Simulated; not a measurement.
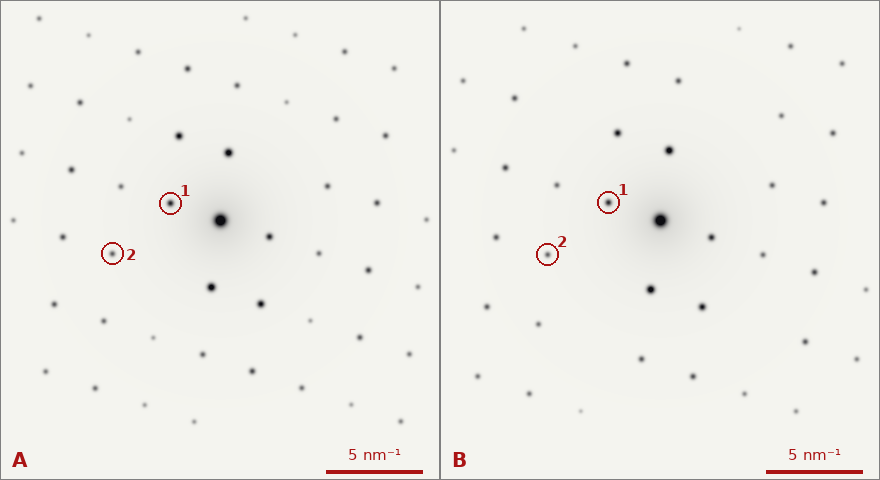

Kinematic electron diffraction patterns (120 kV, B = 0.5 Å², same scale) along [101] of the run's own cell, for the start and the end of one relaxation of Pb2CO2 with DFT, PAW plane waves, pbe. k mesh 7×7×7. The start is a generated model structure, and the relaxation ends in the nearest stationary point of its symmetry, not necessarily the ground state. Spot 1 is 0 -1 0 and spot 2 is 1 -2 -1 in both.

Start structure:

```yaml
crystal:
  lattice:
    - [0.00000, 3.65076, 0.00000]
    - [3.65076, 0.00000, 0.00000]
    - [1.82538, 1.82538, -6.06905]
  atoms:
    - { symbol: Pb, position: [0.15000, 0.15000, 0.70000] }
    - { symbol: Pb, position: [0.85000, 0.85000, 0.30000] }
    - { symbol: O, position: [0.75000, 0.25000, 0.50000] }
    - { symbol: O, position: [0.25000, 0.75000, 0.50000] }
    - { symbol: C, position: [0.50000, 0.50000, 0.00000] }
```

**Which pattern belongs to the start structure, and which to the relaxed one?**

B is the start: its cell gives d(1) = 3.496 Å, d(2) = 1.618 Å and an angle of 35.9°. A is the relaxed structure, with d(1) = 3.639 Å (+4.1 %), d(2) = 1.686 Å (+4.2 %) and 36.1°.

**Summarise the relaxation behind the change.**

The volume changed by +11.4 % to 18.02 Å³ an atom; with the mean shift removed, the atoms moved by up to 0.05 Å relative to the cell; the space group stayed I4/mmm (No. 139); the free energy fell by 100 meV an atom. Relaxed cell: a = 3.805 Å, b = 3.805 Å, c = 6.779 Å, α = 73.70°, β = 73.70°, γ = 90.00°.

Run time: the run behind this (5 atoms in its input) needed 81 s of wall time on 2 threads of Arm Neoverse N1, with a peak memory of 0.47 GiB. The command was `dft run input.yaml --threads 2 --pin off --max-ram 2560MiB --backend cpu --events-out ev --progress --plain --runs-dir out`. The host was shared, so the time is rough. The program was a development build.
